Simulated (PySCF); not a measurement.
## Electronic structure of CH7ClNSi2 (SMILES [NH][SiH](Cl)C[SiH3]) (doublet) in real space

```xyz
12

Si    0.5380   -1.1839    0.3576
C    -0.6558    0.0986   -0.2874
Si   -0.0640    1.8877   -0.1314
Cl    2.4417   -0.7346   -0.3157
N     0.0979   -2.7458   -0.3067
H     0.5961   -1.1778    1.8486
H    -1.6070   -0.0125    0.2622
H    -0.8644   -0.1124   -1.3501
H     0.4682    2.1324    1.2438
H    -1.2152    2.8127   -0.3664
H     1.0025    2.1776   -1.1313
H    -0.6974   -3.1706    0.1893
```

Geometry: PBE0-D3(BJ)/def2-SVP.

Level of theory: UKS B3LYP, IGLO-III on C Cl N Si, pcH-1 on H, non-relativistic, mean-field spin-orbit, GIAO (PySCF 2.14.0, density-fitted response routines).

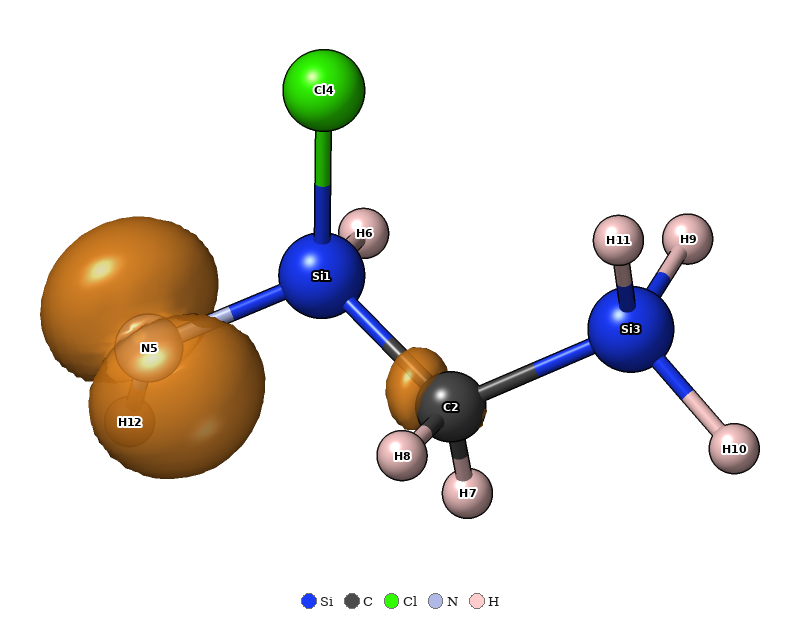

Figure 1. Isosurfaces of the spin density at +0.04 (orange) and −0.04 e/Å³ (purple), seen at a tilt.

**Describe the spin distribution.**

The unpaired spin (1 electron) lies mostly on N5 (about 0.8) and Si1 (about 0.1), in electrons by Hirshfeld's partition.

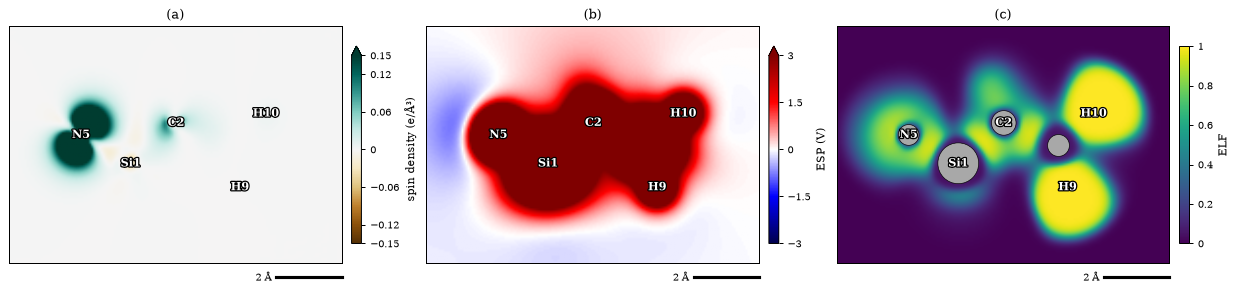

Figure 2. (a) spin density; (b) molecular electrostatic potential; (c) ELF on the plane of atoms C2, Si1 and N5. Grey discs cover the atomic cores in the ELF map.

**What do the fields say about this system?**

- The section cuts through Si, C, N and H sites.
- Si–N (1.75 Å): the ELF peaks at about 0.95 between the atoms, as expected for a polar covalent bond.
- C–Si (1.87 Å): the ELF peaks at about 0.95 between the atoms: a shared electron pair.
- The ELF also peaks beside N5, away from the bonds: non-bonding electrons, paired or unpaired.
- In this plane, outside the dense part of the molecule, the potential is most negative (−0.8 V) near N5.

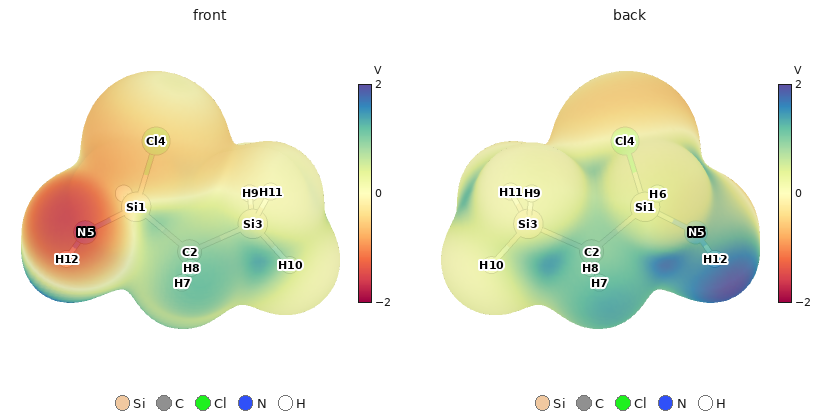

Figure 3. The molecular electrostatic potential painted on the density surface at 0.002 e/bohr³, seen from the front and from behind; the colour scale runs from red (negative) to blue (positive).

**Where is the surface potential most negative and most positive?**

The most negative region (about −1.5 V) lies over N5, the most positive (about +1.9 V) over H12. N5 is a likely acceptor of a hydrogen bond.

The PySCF run behind this (12 atoms in its input) took 2 min of wall time on one thread of Intel Xeon Platinum 8175M, with a peak memory of 0.96 GiB. The host was shared with other jobs, which can slow a run.
